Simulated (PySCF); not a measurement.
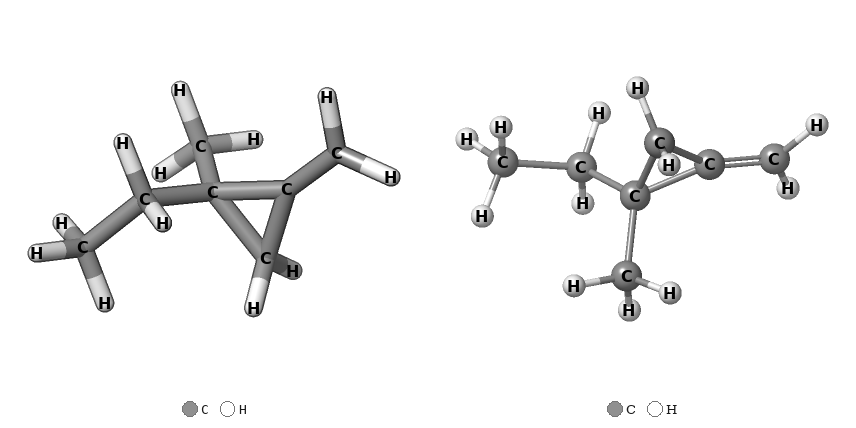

Two views of one molecule.

The computed structure is the end point of a GFN2-xTB optimisation. No frequency run is at hand to confirm it as a minimum.

> Which formula does it have?

C₇H₁₂, 19 atoms: 7 carbon and 12 hydrogen.

> How many bonds of each kind are drawn?

12 C–H, 7 C–C.

> Give the symmetry (Schoenflies symbol).

C1.

> Give a SMILES string for it.

C=C1C[C@@]1(C)CC

> Does it have rings?

Independent rings (smallest set): 1 of 3 members.

More results for the same structure follow; atom numbers are the same in all pictures, views and colours differ.

**Charges**

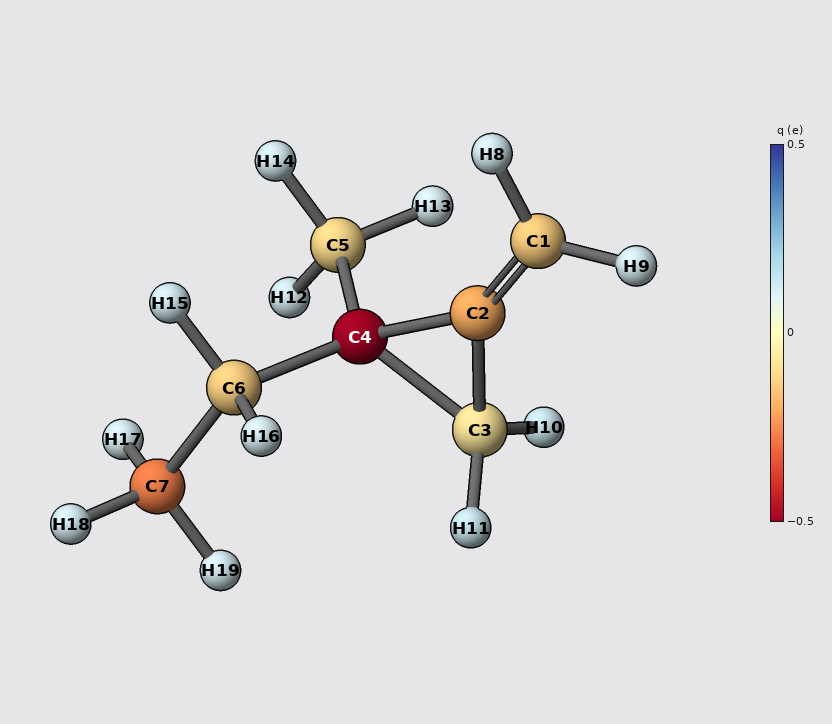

Atoms are coloured by their Mulliken charges. No frequency run is at hand to confirm it as a minimum. Method: PBE0/pcSseg-1, gas phase (PySCF 2.14.0).

List the Mulliken charges.

```json
{"atom": "C1", "value (e)": "−0.13"}
{"atom": "C2", "value (e)": "−0.19"}
{"atom": "C3", "value (e)": "−0.07"}
{"atom": "C4", "value (e)": "−0.49"}
{"atom": "C5", "value (e)": "−0.10"}
{"atom": "C6", "value (e)": "−0.12"}
{"atom": "C7", "value (e)": "−0.26"}
{"atom": "H8", "value (e)": "0.11"}
{"atom": "H9", "value (e)": "0.11"}
{"atom": "H10", "value (e)": "0.13"}
{"atom": "H11", "value (e)": "0.13"}
{"atom": "H12", "value (e)": "0.11"}
{"atom": "H13", "value (e)": "0.11"}
{"atom": "H14", "value (e)": "0.11"}
{"atom": "H15", "value (e)": "0.12"}
{"atom": "H16", "value (e)": "0.11"}
{"atom": "H17", "value (e)": "0.11"}
{"atom": "H18", "value (e)": "0.11"}
{"atom": "H19", "value (e)": "0.11"}
```

**Ring current**

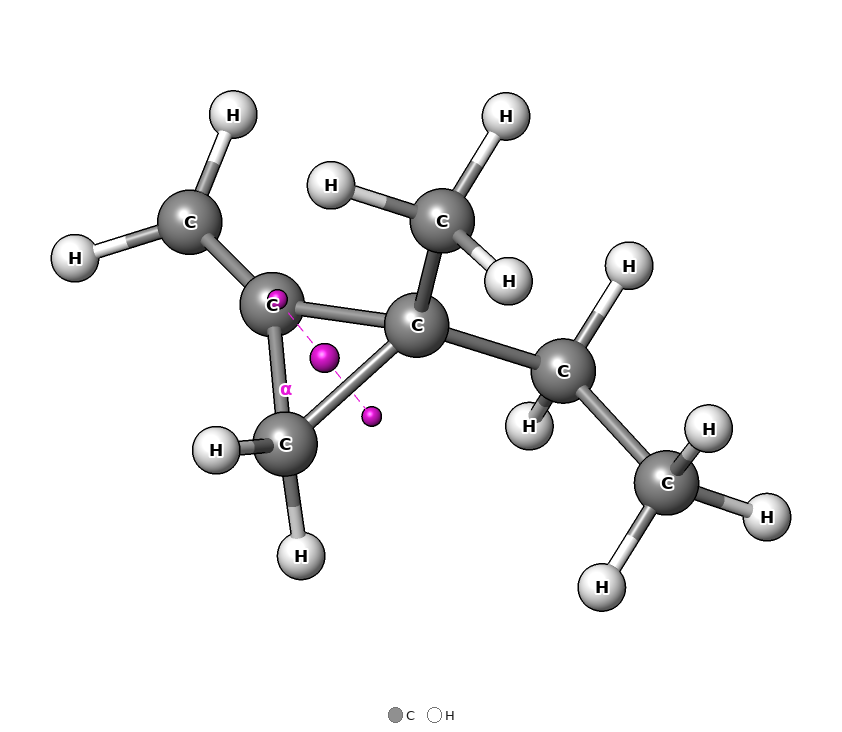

The small points mark where nucleus-independent chemical shifts (NICS) were computed: at the centre of each lettered ring and 1 Å above and below it. No frequency run is at hand to confirm it as a minimum. Method: GIAO PBE0/pcSseg-1 NMR shielding, non-relativistic, gas phase (PySCF 2.14.0).

Give NICS(0), NICS(1) and the out-of-plane component NICS(1)zz for each ring (means of the two sides).

```
ring  members  NICS(0)  NICS(1)  NICS(1)zz
   α       C3    −31.6     −7.7      −18.6
```

Values in ppm.

**Polarisability**

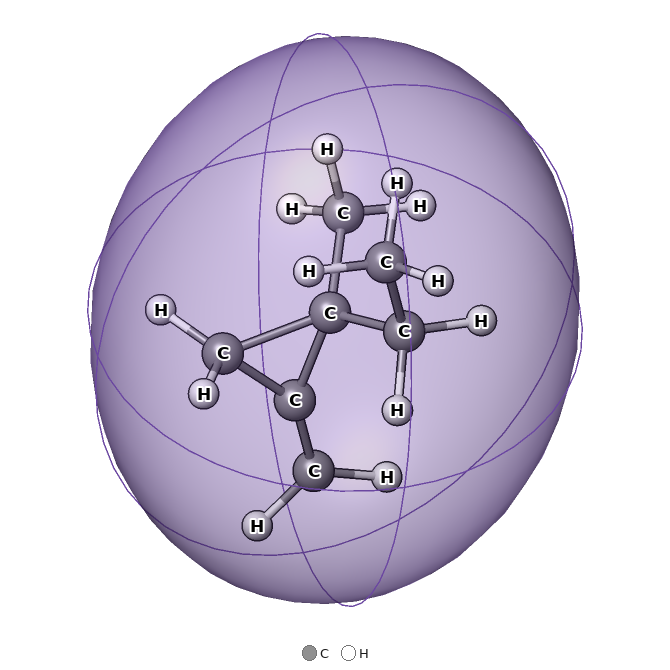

The ellipsoid shows the static dipole polarisability: its half-axes are proportional to the principal values. No frequency run is at hand to confirm it as a minimum. Method: PBE0/def2-SVPD (PySCF 2.14.0).

> How large and how anisotropic is the polarisability?

Principal values 73.3, 76.6, 102.4 bohr³; mean 84.1 bohr³ (12.46 Å³); anisotropy 27.6 bohr³, so the longest axis is 1.40 times the shortest.

**NMR shielding**

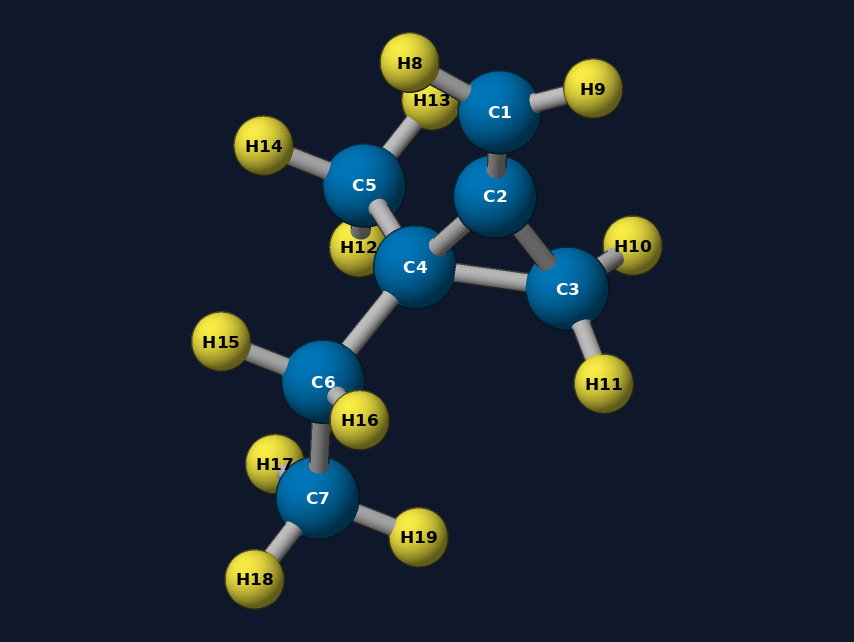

No frequency run is at hand to confirm it as a minimum. Method: GIAO PBE0/pcSseg-1 NMR shielding, non-relativistic, gas phase (PySCF 2.14.0). Principal shieldings σ11 ≤ σ22 ≤ σ33, span Ω = σ33 − σ11, skew κ = 3(σiso − σ22)/Ω.

> Which C atom has the most anisotropic shielding?

C2, with a span of 259 ppm.

Give the shielding tensors of the C atoms.

```
atom    σ11    σ22    σ33   σiso      Ω      κ
  C1  −19.9   91.6  169.9   80.5  189.8  −0.17
  C2  −73.8  −13.4  185.5   32.8  259.4   0.53
  C3  138.2  166.5  208.2  171.0   70.1   0.19
  C4  136.0  149.5  204.1  163.2   68.1   0.60
  C5  143.9  159.7  188.8  164.2   44.9   0.30
  C6  140.5  143.4  172.7  152.2   32.2   0.82
  C7  161.5  173.7  187.3  174.2   25.8   0.05
```

Shieldings and span in ppm.

Mulliken values depend strongly on the basis set and can even reverse the polarity of a bond.

Wall times with 19 atoms in the input: PBE0/pcSseg-1 NMR shielding, 31 s; TDDFT PBE0/def2-SVPD, 46 s. They ran on one thread of Arm Neoverse V1. The times give a sense of scale, and aren't a controlled comparison. The hosts were shared with other jobs, which can slow a run.
